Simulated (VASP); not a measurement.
## Fe: potential calculation

Fe (Im-3m, 1 atom in the cell), computed with Kohn-Sham DFT of a periodic cell, r2SCAN with rVV10, VASP PAW PBE potentials, recommended, spin-polarised (VASP 6.6.1).

The structure was built on a prototype by a generator; it need not be a known phase. It belongs to a series of runs on one base structure; here: ladder = r2scan-rvv10.

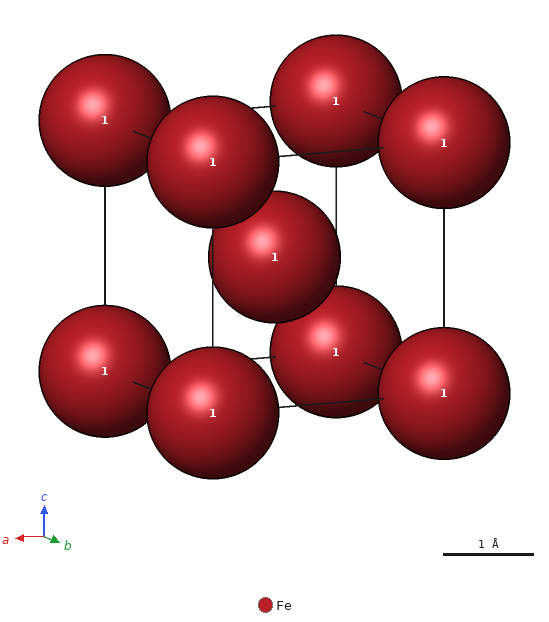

**Figure 1.** The input geometry (spheres-only view of the cell 2 times as large as that of the calculation, set on its symmetry axes, seen at an oblique angle; atoms are numbered from 1 in the order of the input).

### INCAR
```
PREC = Accurate
ENCUT = 520
EDIFF = 1E-6
ISMEAR = 1
SIGMA = 0.1
LREAL = F
LASPH = T
NELM = 120
ALGO = Normal
ISIF = 2
LWAVE = F
LCHARG = T
ISPIN = 2
MAGMOM = 2.5
LORBIT = 11
LMAXMIX = 4
METAGGA = R2SCAN
LMIXTAU = T
LUSE_VDW = T
IVDW_NL = 2
BPARAM = 11.95
CPARAM = 0.0093
LVHAR = T
```

### KPOINTS
```
Automatic mesh
0
Gamma
  20 20 20
```

### POSCAR
```
Fe                                      
1.0
   -1.4287281356      1.4287281356      1.4287281356
    1.4287281356     -1.4287281356      1.4287281356
    1.4287281356      1.4287281356     -1.4287281356
  Fe            
     1
Direct
     0.0000000000000000    0.0000000000000000    0.0000000000000000
```

Launch command:
```bash
cat potpaw_PBE.64/Fe/POTCAR > POTCAR
mpirun -np 1 vasp_std > vasp.out
```

### OSZICAR
```
N       E                     dE             d eps       ncg     rms          rms(c)
DAV:   1     0.117386205028E+02    0.11739E+02   -0.42489E+03  9480   0.111E+03
DAV:   2    -0.153759397043E+02   -0.27115E+02   -0.25287E+02  9290   0.137E+02
DAV:   3    -0.157532913538E+02   -0.37735E+00   -0.37594E+00 10420   0.227E+01
DAV:   4    -0.157555615128E+02   -0.22702E-02   -0.22700E-02 10097   0.161E+00
DAV:   5    -0.157555884231E+02   -0.26910E-04   -0.26910E-04  9926   0.158E-01    0.121E+01
DAV:   6    -0.140722746873E+02    0.16833E+01   -0.23743E+01  9800   0.780E+01    0.932E+00
DAV:   7    -0.141545708364E+02   -0.82296E-01   -0.36729E+00 10544   0.262E+01    0.517E+00
DAV:   8    -0.141778547064E+02   -0.23284E-01   -0.97567E-02 10293   0.301E+00    0.238E+00
DAV:   9    -0.141718681394E+02    0.59866E-02   -0.13315E-01 10912   0.400E+00    0.103E+00
DAV:  10    -0.141783584946E+02   -0.64904E-02   -0.17272E-02 10319   0.153E+00    0.339E-01
DAV:  11    -0.141788808733E+02   -0.52238E-03   -0.99728E-04 10105   0.425E-01    0.129E-01
DAV:  12    -0.141788037923E+02    0.77081E-04   -0.32134E-04 10888   0.262E-01    0.675E-02
DAV:  13    -0.141787987092E+02    0.50832E-05   -0.25650E-06  8180   0.202E-02    0.542E-02
DAV:  14    -0.141787997689E+02   -0.10598E-05   -0.30608E-05  9933   0.501E-02    0.119E-02
DAV:  15    -0.141787970364E+02    0.27325E-05   -0.21909E-06  4845   0.207E-02    0.215E-03
DAV:  16    -0.141787971372E+02   -0.10075E-06   -0.13257E-07  4632   0.478E-03
   1 F= -.14178797E+02 E0= -.14178880E+02  d E =0.248598E-03  mag=     2.6478
```

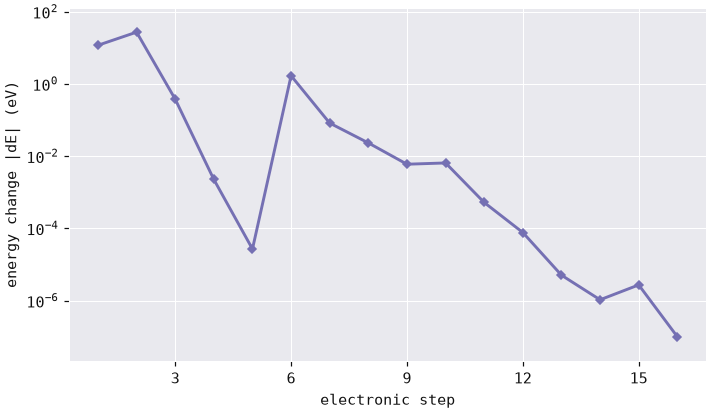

**Figure 2.** Convergence of the self-consistent field: energy change |dE| against the electronic step. It takes 16 electronic steps. The density is held fixed in the first few steps, and dE rises again when its update begins.

### Parts of OUTCAR
```
PREC = Accurate
   ENCUT = 520
   EDIFF = 1E-6
   ISMEAR = 1
   LREAL = F
   LASPH = T
   NELM = 120
   ISIF = 2
   ISPIN = 2
   LORBIT = 11
   METAGGA = R2SCAN
   IVDW_NL = 2
   BPARAM = 11.95

 ion  position               nearest neighbor table
   1  0.000  0.000  0.000-

  LATTYP: Found a body centered cubic cell.
 ALAT       =     2.8574562712

  Lattice vectors:

 A1 = (  -1.4287281356,   1.4287281356,   1.4287281356)
 A2 = (   1.4287281356,  -1.4287281356,   1.4287281356)
 A3 = (   1.4287281356,   1.4287281356,  -1.4287281356)

Analysis of symmetry for initial positions (statically):
=====================================================================
 Subroutine PRICEL returns:
 Original cell was already a primitive cell.

 Routine SETGRP: Setting up the symmetry group for a
 body centered cubic supercell.

 Subroutine GETGRP returns: Found 48 space group operations
 (whereof 48 operations were pure point group operations)
 out of a pool of 48 trial point group operations.

The static configuration has the point symmetry O_h .

Analysis of symmetry for dynamics (positions and initial velocities):
=====================================================================
 Subroutine PRICEL returns:
 Original cell was already a primitive cell.

 Routine SETGRP: Setting up the symmetry group for a
 body centered cubic supercell.

 Subroutine GETGRP returns: Found 48 space group operations
 (whereof 48 operations were pure point group operations)
 out of a pool of 48 trial point group operations.

The dynamic configuration has the point symmetry O_h .

Analysis of structural, dynamic, and magnetic symmetry:
=====================================================================
 Subroutine PRICEL returns:
 Original cell was already a primitive cell.

 Routine SETGRP: Setting up the symmetry group for a
 body centered cubic supercell.

 Subroutine GETGRP returns: Found 48 space group operations
 (whereof 48 operations were pure point group operations)
 out of a pool of 48 trial point group operations.

The overall configuration has the point symmetry O_h .

 Subroutine INISYM returns: Found 48 space group operations
 (whereof 48 operations are pure point group operations),
 and found     1 'primitive' translations

----------------------------------------------------------------------------------------

                                     Primitive cell

  volume of cell :      11.6656

  direct lattice vectors                    reciprocal lattice vectors
    -1.428728136  1.428728136  1.428728136     0.000000000  0.349961611  0.349961611
     1.428728136 -1.428728136  1.428728136     0.349961611  0.000000000  0.349961611
     1.428728136  1.428728136 -1.428728136     0.349961611  0.349961611  0.000000000

  length of vectors
     2.474629721  2.474629721  2.474629721     0.494920457  0.494920457  0.494920457

  position of ions in fractional coordinates (direct lattice)
     0.000000000  0.000000000  0.000000000

  ion indices of the primitive-cell ions
   primitive index   ion index
                 1           1

----------------------------------------------------------------------------------------

 KPOINTS: Automatic mesh

Automatic generation of k-mesh.
 Grid dimensions read from file:
 generate k-points for:   20   20   20

 Generating k-lattice:

  Cartesian coordinates                     Fractional coordinates (reciprocal lattice)
     0.000000000  0.017498081  0.017498081     0.050000000  0.000000000  0.000000000
     0.017498081  0.000000000  0.017498081     0.000000000  0.050000000  0.000000000
     0.017498081  0.017498081  0.000000000     0.000000000  0.000000000  0.050000000

  Length of vectors
     0.024746023  0.024746023  0.024746023

  Shift w.r.t. Gamma in fractional coordinates (k-lattice)
     0.000000000  0.000000000  0.000000000

 Subroutine IBZKPT returns following result:
 ===========================================

 Found    256 irreducible k-points:

 Following reciprocal coordinates:
            Coordinates               Weight
  0.000000  0.000000  0.000000      1.000000
  0.050000  0.000000  0.000000     12.000000
  0.100000  0.000000  0.000000     12.000000
  0.150000  0.000000  0.000000     12.000000
  0.200000  0.000000  0.000000     12.000000
  0.250000  0.000000  0.000000     12.000000
  0.300000  0.000000  0.000000     12.000000
  0.350000  0.000000  0.000000     12.000000
  0.400000  0.000000  0.000000     12.000000
  0.450000  0.000000  0.000000     12.000000
  0.500000  0.000000  0.000000      6.000000
  0.050000  0.050000  0.000000     24.000000
  0.100000  0.050000  0.000000     48.000000
  0.150000  0.050000  0.000000     48.000000
  0.200000  0.050000  0.000000     48.000000
  0.250000  0.050000  0.000000     48.000000
  0.300000  0.050000 -0.000000     48.000000
  0.350000  0.050000  0.000000     48.000000
  0.400000  0.050000 -0.000000     48.000000
  0.450000  0.050000  0.000000     48.000000
  0.100000  0.100000  0.000000     24.000000
  0.150000  0.100000  0.000000     48.000000
  0.200000  0.100000  0.000000     48.000000
  0.250000  0.100000 -0.000000     48.000000
 [... further k-points ...]
   k-points           NKPTS =    256   k-points in BZ     NKDIM =    256   number of bands    NBANDS=      9
   number of dos      NEDOS =    301   number of ions     NIONS =      1
   total plane-waves  NPLWV =   5832
   dimension x,y,z NGX =    18 NGY =   18 NGZ =   18
   dimension x,y,z NGXF=    36 NGYF=   36 NGZF=   36
   ions per type =               1
   NGX,Y,Z   is equivalent  to a cutoff of  12.09, 12.09, 12.09 a.u.
   NGXF,Y,Z  is equivalent  to a cutoff of  24.18, 24.18, 24.18 a.u.
 SYSTEM =  unknown system
   PREC   = accura    normal or accurate (medium, high low for compatibility)
   ISTART =      0    job   : 0-new  1-cont  2-samecut
   ICHARG =      2    charge: 1-file 2-atom 10-const
   ISPIN  =      2    spin polarized calculation?
   LNONCOLLINEAR =      F non collinear calculations
   LSORBIT =      F    spin-orbit coupling
   LASPH  =      T    aspherical Exc in radial PAW
   ENCUT  =  520.0 eV  38.22 Ry    6.18 a.u.   4.60  4.60  4.60*2*pi/ulx,y,z
   NELM   =    120;   NELMIN=  2; NELMDL= -5     # of ELM steps
   EDIFF  = 0.1E-05   stopping-criterion for ELM
   LREAL  =      F    real-space projection
   EDIFFG = 0.1E-04   stopping-criterion for IOM
   NSW    =      0    number of steps for IOM
   IBRION =     -1    ionic relax: 0-MD 1-quasi-New 2-CG
   NFREE  =      0    steps in history (QN), initial steepest desc. (CG)
   ISIF   =      2    stress and relaxation
   ISYM   =      2    0-nonsym 1-usesym 2-fastsym
   POTIM  = 0.5000    time-step for ionic-motion
   TEBEG  =    0.0;   TEEND  =   0.0 temperature during run
   PSTRESS=    0.0 pullay stress
   NELECT =       8.0000    total number of electrons
   NUPDOWN=      -1.0000    fix difference up-down
   EMIN   =  10.00;   EMAX   =-10.00  energy-range for DOS
   EFERMI =   0.00;   METHOD = LEGACY
   ISMEAR =     1;   SIGMA  =   0.10  broadening in eV -4-tet -1-fermi 0-gaus
   EFERMI_NEDOS =   21; number of points for ismear=-14 and -15
   IALGO  =     38    algorithm
   IMIX   =      4    mixing-type and parameters
     AMIX     =   0.40;   BMIX     =  1.00
     AMIX_MAG =   1.60;   BMIX_MAG =  1.00
  volume/ion in A,a.u.               =      11.67        78.72
  Fermi-wavevector in a.u.,A,eV,Ry     =   1.443672  2.728145 28.357115  2.084189
  Thomas-Fermi vector in A             =   2.562053
   LORBIT       =     11    0 simple, 1 ext, 2 COOP (PROOUT), +10 PAW based schemes
   METAGGA = R2SCAN    functional components
   LHFCALC =     F    Hartree Fock is set to
   AEXX    =    0.0000 exact exchange contribution
   IVDW_NL    =     2    kernel type
   BPARAM     =11.9500
   IVDW    =     0    specifies the selected vdW correction
   LEPSILON=     F    determine dielectric tensor
   LRPA    =     F    only Hartree local field effects (RPA)
 spin polarized calculation
 Methfessel and Paxton  Order N= 1 SIGMA  =   0.10
  energy-cutoff  :      520.00
  volume of cell :       11.67
 maximum number of plane-waves:       329
   NGX =  9   NGY =  9   NGZ =  9

 number of electron       8.0000002 magnetization       2.6478227

 Free energy of the ion-electron system (eV)
  ---------------------------------------------------
  ext. energy  EPLUGINS =         0.00000000
  ---------------------------------------------------
  free energy    TOTEN  =       -14.17879714 eV

  energy without entropy =      -14.17904574  energy(sigma->0) =      -14.17888000

 E-fermi :   5.5426     XC(G=0): -14.0999     alpha+bet :-13.2873

 val. band max:        5.5421228868   @ k =  -0.2500   0.2500   0.1500
 cond. band min:       5.5456295570   @ k =   0.1000   0.1000   0.0000
 fundamental gap:      0.0035066702
 Fermi energy:         5.5426345344

 spin component 1

 k-point     1 :       0.0000    0.0000    0.0000
  band No.  band energies     occupation
      1      -3.0090      1.00000
      2       2.4743      1.00000
      3       2.4744      1.00000
      4       2.4744      1.00000
      5       3.6981      1.00000
      6       3.6981      1.00000
      7      31.2770      0.00000
      8      31.2771      0.00000
      9      31.2771      0.00000

 k-point     2 :       0.0500    0.0000    0.0000
  band No.  band energies     occupation
      1      -2.9041      1.00000
      2       2.4482      1.00000
      3       2.4741      1.00000
      4       2.5282      1.00000
      5       3.6716      1.00000
      6       3.7001      1.00000
      7      30.4695      0.00000
      8      31.1054      0.00000
      9      31.1558      0.00000

 k-point     3 :       0.1000    0.0000    0.0000
  band No.  band energies     occupation
      1      -2.5948      1.00000
      2       2.3726      1.00000
      3       2.4684      1.00000
      4       2.6867      1.00000
      5       3.6059      1.00000
      6       3.7064      1.00000
      7      28.6116      0.00000
      8      30.5171      0.00000
      9      30.8528      0.00000

 k-point     4 :       0.1500    0.0000    0.0000
  band No.  band energies     occupation
      1      -2.1002      1.00000
      2       2.2563      1.00000
      3       2.4480      1.00000
      4       2.9395      1.00000
      5       3.5375      1.00000
      6       3.7177      1.00000
      7      26.3214      0.00000
      8      29.5424      0.00000
      9      30.4787      0.00000

 k-point     5 :       0.2000    0.0000    0.0000
  band No.  band energies     occupation
      1      -1.4627      1.00000
      2       2.1122      1.00000
      3       2.4247      1.00000
      4       3.2695      1.00000
      5       3.5064      1.00000
      6       3.7349      1.00000
      7      23.8766      0.00000
      8      28.4091      0.00000
      9      30.1118      0.00000

 [... the levels of 18 k-points are left out ...]

 k-point    24 :       0.2500    0.1000   -0.0000
  band No.  band energies     occupation
      1       0.0387      1.00000
      2       1.8216      1.00000
      3       2.4201      1.00000
      4       3.5175      1.00000
      5       3.8783      1.00000
      6       4.4921      1.00000
      7      19.2064      0.00000
      8      23.9271      0.00000
      9      27.3821      0.00000

 [... further k-points ...]

 spin component 2

 k-point     1 :       0.0000    0.0000    0.0000
  band No.  band energies     occupation
      1      -3.6295      1.00000
      2       5.8998     -0.00000
      3       5.8998     -0.00000
      4       5.8998     -0.00000
      5       8.1244      0.00000
      6       8.1245      0.00000
      7      30.9124      0.00000
      8      30.9125      0.00000
      9      30.9125      0.00000

 k-point     2 :       0.0500    0.0000    0.0000
  band No.  band energies     occupation
      1      -3.5208      1.00000
      2       5.8613     -0.00003
      3       5.8901     -0.00001
      4       5.9621     -0.00000
      5       8.0814      0.00000
      6       8.1269      0.00000
      7      30.2755      0.00000
      8      30.7876      0.00000
      9      30.8717      0.00000

 k-point     3 :       0.1000    0.0000    0.0000
  band No.  band energies     occupation
      1      -3.1986      1.00000
      2       5.7505     -0.00615
      3       5.8517     -0.00006
      4       6.1456     -0.00000
      5       7.9711      0.00000
      6       8.1351      0.00000
      7      28.7459      0.00000
      8      30.3461      0.00000
      9      30.7642      0.00000

 k-point     4 :       0.1500    0.0000    0.0000
  band No.  band energies     occupation
      1      -2.6750      1.00000
      2       5.5813      0.19820
      3       5.7615     -0.00414
      4       6.4399     -0.00000
      5       7.8441      0.00000
      6       8.1516      0.00000
      7      26.7793      0.00000
      8      29.5391      0.00000
      9      30.6219      0.00000

 k-point     5 :       0.2000    0.0000    0.0000
  band No.  band energies     occupation
      1      -1.9724      1.00000
      2       5.3735      1.01894
      3       5.6019      0.08329
      4       6.8270     -0.00000
      5       7.7573      0.00000
      6       8.1791      0.00000
      7      24.6080      0.00000
      8      28.4981      0.00000
      9      30.4747      0.00000

 [... the levels of 18 k-points are left out ...]

 k-point    24 :       0.2500    0.1000   -0.0000
  band No.  band energies     occupation
      1       0.0628      1.00000
      2       4.9036      1.00000
      3       5.0388      1.00000
      4       7.6669      0.00000
      5       7.9992      0.00000
      6       8.3777      0.00000
      7      20.3467      0.00000
      8      24.5612      0.00000
      9      28.6630      0.00000

 [... further k-points ...]

------------------------ aborting loop because EDIFF is reached ----------------------------------------

  FORCE on cell =-STRESS in cart. coord.  units (eV):
  Direction    XX          YY          ZZ          XY          YZ          ZX
  --------------------------------------------------------------------------------------
  -------------------------------------------------------------------------------------
  Total        0.0041292      0.0041292      0.0041292      0.0000000     -0.0000000      0.0000000
  in kB        0.5671143      0.5671143      0.5671143      0.0000000     -0.0000000      0.0000000
  external PRESSURE =       0.5671143 kB  Pullay stress =       0.0000000 kB

 VOLUME and BASIS-vectors are now :
 -----------------------------------------------------------------------------
  energy-cutoff  :      520.00
  volume of cell :       11.67
      direct lattice vectors                 reciprocal lattice vectors
    -1.428728136  1.428728136  1.428728136     0.000000000  0.349961611  0.349961611
     1.428728136 -1.428728136  1.428728136     0.349961611  0.000000000  0.349961611
     1.428728136  1.428728136 -1.428728136     0.349961611  0.349961611  0.000000000

 POSITION                                       TOTAL-FORCE (eV/Angst)
 -----------------------------------------------------------------------------------
      0.00000      0.00000      0.00000         0.000000      0.000000     -0.000000
 -----------------------------------------------------------------------------------
    total drift:                                0.000000     -0.000000      0.000000

  FREE ENERGIE OF THE ION-ELECTRON SYSTEM (eV)
  ---------------------------------------------------
  free  energy   TOTEN  =       -14.1787971372 eV

  energy  without entropy=      -14.1790457351  energy(sigma->0) =      -14.17888000

 total charge

# of ion       s       p       d       tot
------------------------------------------
    1        0.483   0.559   6.174   7.216

 magnetization (x)

# of ion       s       p       d       tot
------------------------------------------
    1       -0.012  -0.118   2.844   2.714
```

### CONTCAR
```
Fe
   1.00000000000000
    -1.4287281355999999    1.4287281355999999    1.4287281355999999
     1.4287281355999999   -1.4287281355999999    1.4287281355999999
     1.4287281355999999    1.4287281355999999   -1.4287281355999999
  Fe
     1
Direct
     0.0000000000000000    0.0000000000000000    0.0000000000000000

  0.00000000E+00  0.00000000E+00  0.00000000E+00
```

### Results in brief

| quantity | value |
| --- | --- |
| outcome | converged |
| space group (tolerance 0.01 Å) | Im-3m (229) |
| electrons treated | 8 |
| free energy | −14.1788 eV |
| Fermi energy of the self-consistent step | 5.543 eV |
| gap on the k-point mesh | none (metallic) |
| net moment of the cell | 2.65 μB |
| pressure | 0.06 GPa |
| largest force (length of the vector) | under 0.001 eV/Å |
| hardware | 1 thread of Intel Xeon (Granite Rapids), 360 GiB of memory available, shared host |
| wall time | 1.7 min |
| peak memory | 0.21 GiB |
